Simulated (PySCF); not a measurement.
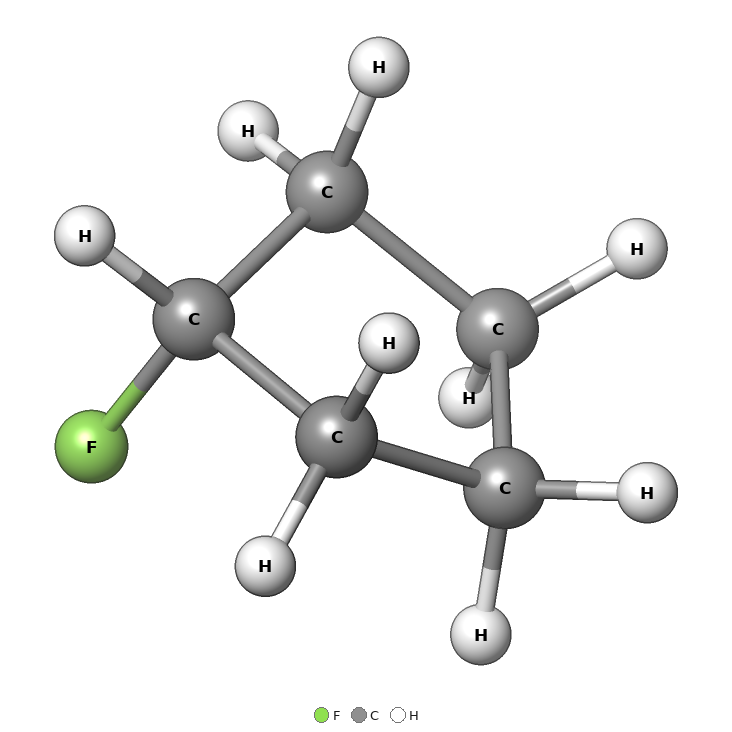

Ball-and-stick drawing of a structure.

Computed geometry: PBE0-D3(BJ)/def2-SVP optimisation. No frequency run is at hand to confirm it as a minimum.

### Give the formula.

C5H9F, 15 atoms: 5 carbon, 9 hydrogen and 1 fluorine.

### Does it have rings?

Independent rings (smallest set): 1 of 5 members.

### Give a SMILES string for it.

FC1CCCC1

### Give the symmetry (Schoenflies symbol).

Cs.

### Count the bonded pairs by element.

9 C–H, 5 C–C, 1 C–F.

Cost: the PBE0-D3(BJ)/def2-SVP geometry optimisation behind this (15 atoms in its input) took 27 s (wall time) on one thread (processor not recorded).
